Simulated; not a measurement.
LaSi: single-point calculation

- system: LaSi (Pnma, 8 atoms in the cell)
- method: DFT, PBE, plane waves, PAW, Ueff = 30 eV on Si g

The structure was built on a prototype by a generator; it need not be a known phase.

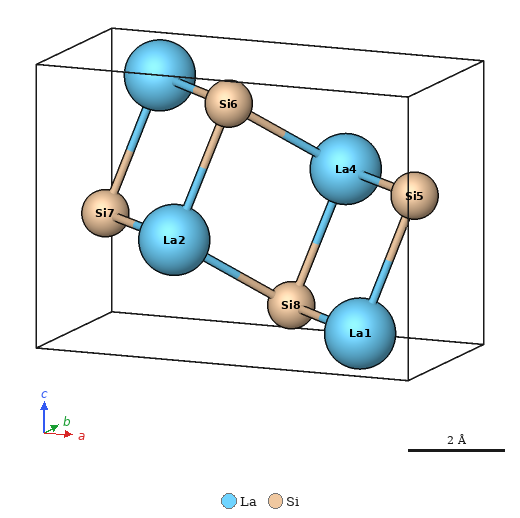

Fig. 1: The input geometry (ball-and-stick view of the cell of the calculation, seen slightly off an axis; atoms are numbered from 1 in the order of the input). Near neighbours in the crystal (not all of them lie inside the picture): La has 7 Si at 3.15 to 3.30 Å; Si has 7 La at 3.15 to 3.30 Å and 2 Si at 2.52 Å.

Input file
```yaml
crystal:
  lattice:
    - [8.4541976744, 0.0, 0.0]
    - [0.0, 4.0106926519, 0.0]
    - [0.0, 0.0, 6.0592952057]
  atoms:
    - { symbol: La, position: [0.8201191987, 0.25, 0.1137525727] }
    - { symbol: La, position: [0.3201191987, 0.25, 0.3862474273] }
    - { symbol: La, position: [0.1798808013, 0.75, 0.8862474273] }
    - { symbol: La, position: [0.6798808013, 0.75, 0.6137525727] }
    - { symbol: Si, position: [-0.0332610645, 0.25, 0.6165985161] }
    - { symbol: Si, position: [0.4667389355, 0.25, 0.8834014839] }
    - { symbol: Si, position: [1.0332610645, 0.75, 0.3834014839] }
    - { symbol: Si, position: [0.5332610645, 0.75, 0.1165985161] }
basis:
  ecutwfc: 420
  ecutrho_ratio: 4
kpoints:
  mp_grid: { grid: [4, 8, 6] }
hamiltonian:
  xc: pbe
  hubbard: { sites: [{ species: Si, l: g, u_eff: 30.0 }] }
scf:
  occupations: { method: gaussian, width: 0.05 }
  max_iter: 75
output:
  forces: true
  stress: true
```

Run as:
```bash
dft run input.yaml --threads 4 --pin off --max-ram 8192MiB --backend cpu --events-out ev --progress --plain --runs-dir out
```

What the program printed
```
Error: YAML parse error: error: line 22 column 12: hamiltonian.hubbard: unknown variant `g`, expected one of `s`, `p`, `d`, `f`
  --> <input>:22:12
   |
20 | hamiltonian:
21 |   xc: pbe
22 |   hubbard: { sites: [{ species: Si, l: g, u_eff: 30.0 }] }
   |            ^ hamiltonian.hubbard: unknown variant `g`, expected one of `s`, `p`, `d`, `f`
23 | scf:
24 |   occupations: { method: gaussian, width: 0.05 }
   |
```

What the run reported

```tsv
quantity	value
outcome	refused by the program
space group (tolerance 0.01 Å)	Pnma (62)
hardware	4 threads of Arm Neoverse V1, 24 GiB of memory available, shared host
```

A setting was made wrong on purpose: a U on a shell that isn't there (`hamiltonian.hubbard`). The program refused the input: “YAML parse error: error: line 22 column 12: hamiltonian.hubbard: unknown variant `g`, expected one of `s`, `p`, `d`, `f` --> <input>:22:12 | 20 | hamiltonian: 21 | xc: pbe 22 | hubbard: { sites: [{ species: Si, l: g, u_eff: 30.0 }] } | ^ hamiltonian.hubbard: unknown variant `g`, expected one of `s`, `p`, `d`, `f` 23 | …”

Cost: the run behind this (8 atoms in its input) lasted 0.02 s of wall time on 4 threads of Arm Neoverse V1. The machine was shared, and the program was a development build.
